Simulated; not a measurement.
Single-point calculation of ThGa$_{2}$

- system: ThGa$_{2}$ (slab, 12 atoms in the cell)
- method: DFT, PBEsol, plane waves, PAW

The run did not end well.

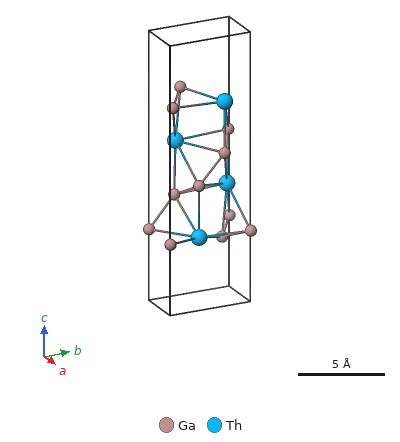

**Figure 1.** The structure (ball-and-stick view of the cell of the calculation, with the vacuum cut short, seen slightly off an axis).

### Outcome

| quantity | value |
| --- | --- |
| outcome | stopped at the time limit |
| hardware | 2 threads of Arm Neoverse V2, 24 GiB of memory available, shared host |
| wall time | 6.8 min (CPU time 13 min) |
| peak memory | 4.9 GiB |

Settings noted for this run: scf.occupations.width removed; scf.occupations.method set to tetrahedron_uncorrected (from gaussian); scf.eigensolver.kind set to davidson; hamiltonian.pseudopotentials set to {"kind": "paw", "source": "dft"}; basis.ecutwfc removed. The run was cut off by its time limit, so the output is incomplete.

### Input
```yaml
crystal:
  lattice:
    - [4.2181044089, 0.0, 0.0]
    - [-2.1090522044, 5.5630458874, 0.0]
    - [0.0, 0.0, 24.183528434]
  atoms:
    - { symbol: Ga, position: [0.4037416753, 0.8076729979, 0.3109546884] }
    - { symbol: Th, position: [0.7183404747, 0.4367509973, 0.3337268062] }
    - { symbol: Ga, position: [0.0028585787, 0.0058239474, 0.3416405955] }
    - { symbol: Ga, position: [0.1406934394, 0.2813695902, 0.4235487532] }
    - { symbol: Th, position: [0.4304527075, 0.8611071094, 0.4429597105] }
    - { symbol: Ga, position: [0.7186001751, 0.4370896449, 0.4612562247] }
    - { symbol: Ga, position: [0.8593796954, 0.7188701094, 0.538743801] }
    - { symbol: Th, position: [0.1475271669, 0.2948526482, 0.557040352] }
    - { symbol: Ga, position: [0.4372864836, 0.8745902564, 0.5764512424] }
    - { symbol: Ga, position: [0.5751212062, 0.1501356069, 0.6583593505] }
    - { symbol: Th, position: [0.8596393065, 0.7192085909, 0.666273223] }
    - { symbol: Ga, position: [0.1742381228, 0.3482865656, 0.6890452526] }
kpoints:
  mp_grid: { grid: [9, 6, 1] }
hamiltonian:
  xc: pbesol
  pseudopotentials: { kind: paw, source: dft }
scf:
  occupations: { method: tetrahedron_uncorrected }
  eigensolver: { kind: davidson }
output:
  forces: true
  eigenvalues: true
efield:
  axis: 3
  dipole_correction: true
  ramp_width: 0.04
```

Run as:
```bash
dft run input.yaml --threads 2 --pin off --max-ram 5632MiB --backend cpu --events-out ev --progress --plain --runs-dir out
```

### Log
```
band count auto-derived: 131 (N_el = 216.0; filled up to band 108; 130 by the electrons, moments and atoms)
Engine: dft, aarch64-unknown-linux-gnu
Pseudopotentials: kind: paw
Pseudopotential: Ga, paw, valence charge 21, recommended cutoff 1020 eV (normal), Ga.paw
Pseudopotential: Th, paw, valence charge 12, recommended cutoff 330 eV (normal), Th.paw
Functional definition: PBEsol
  exchange = pbesol_x
  correlation = pbesol_c
davidson cushion auto → on  (no smearing: the cushion is to keep the highest requested band from converging to the state above it; pin scf.eigensolver.cushion to override)
Crystal: 12 atoms, lattice volume = 567.479 Å³
Basis set: ecut = 1020 eV, 41911 PW (Γ), exchange–correlation on 128×180×720 points (8 copies of the dense FFT grid, shifted against one another)
Bands: 131, of which v1, the nominal top of the filled ones, is band 108 counted from 1 (107 counted from 0)
Symmetry: 1 space group operations
k-points: 28 of 54 (time reversal used)
Non-local potential: Ga, projectors of the file, l = 0: 3, l = 1: 3, l = 2: 3, l = 3: 2
Non-local potential: Th, projectors of the file, l = 0: 2, l = 1: 2, l = 2: 2, l = 3: 3
PAW form: soft (Blöchl's): semilocal exchange-correlation on the pseudo side does not see the compensation charge
PAW frozen core: Ga, regenerated for the run's functional, and the local potential with it (the file was generated under x = pbe(κ = 0.804, μ = 0.2195149727645171), c = pbe(β = 0.06672455060314922))
PAW frozen core: Th, regenerated for the run's functional, and the local potential with it (the file was generated under x = pbe(κ = 0.804, μ = 0.2195149727645171), c = pbe(β = 0.06672455060314922))
PAW one-centre angular grid: Ga, 590 points (default); XC on 64 Gauss nodes
PAW one-centre angular grid: Th, 590 points (default); XC on 64 Gauss nodes
Initial density: superposition of atomic densities (neutral atoms: chi_scale 0, normalization atom)
Initial wavefunctions: pseudopotential atomic-orbital guess
Functional: x = pbesol(κ = 0.804, μ = 0.12345679012345678), c = pbesol(β = 0.046)
iter 1 solved again at ethr=7.81e-3 eV; its pass at ethr=1.00e-1 eV (dr2=1.69e1 eV) is discarded
SCF iter   1: F=—  HF=-119519.298682 eV  |F-HF|=—  |Δ(HF+E_count)|=         —  Δρ=2.97e-2  dr2=1.98e1  ethr=7.81e-3  p=-0.000 e·Å  D=-5.14e-13 V/Å  ΔV_dip=0.00 eV  dr2_dipole=1.74e-6  V_vac-E_F(+/−)=7.09/7.09 eV  ⟨swp⟩=18.9  Hψ=31708  notcnv=11  reapply=13
efield: sawtooth ramp at fractional position 0.9800 (placed from the atoms, in the widest stretch of the axis that holds none; the zero of the levels goes with the place), width 0.0400; the density the first Hamiltonian is built on has a dipole p = -0.000 e·Å; the dipole correction subtracts the counter field D = -5.14e-13 V/Å, which shifts the + side's vacuum level by +0.00 eV against the − side's; the planar-averaged density in the ramp window peaks in size at 7.7e-8 e/Å³
eigensolver tolerance schedule calibrated: the retry pair's looser diagonalisation under-reported the residual by θ = 0.15 (0.14/decade); ethr = c·dr2/N_el runs at the constant in force after the calibration composes with the one it found (an armed cap, an earlier calibration), c = 5.4e-2
preconditioner: auto → none  [metal: no gap  n_scr=128 (ndim 8)  ℏωp=18.7 eV  f_vac=0.487  sad-step TF]
SCF iter   2: F=—  HF=-119517.893200 eV  |F-HF|=—  |Δ(HF+E_count)|=    1.41e0  Δρ=1.57e-2  dr2=1.21e1  ethr=5.00e-3  p=0.000 e·Å  D=1.38e-7 V/Å  ΔV_dip=-0.00 eV  dr2_dipole=1.71e-6  V_vac-E_F(+/−)=7.07/7.07 eV  ⟨swp⟩=3.8  Hψ=8235  notcnv=0  defer=5  κ⁻¹=1.0e0(r=1)
```
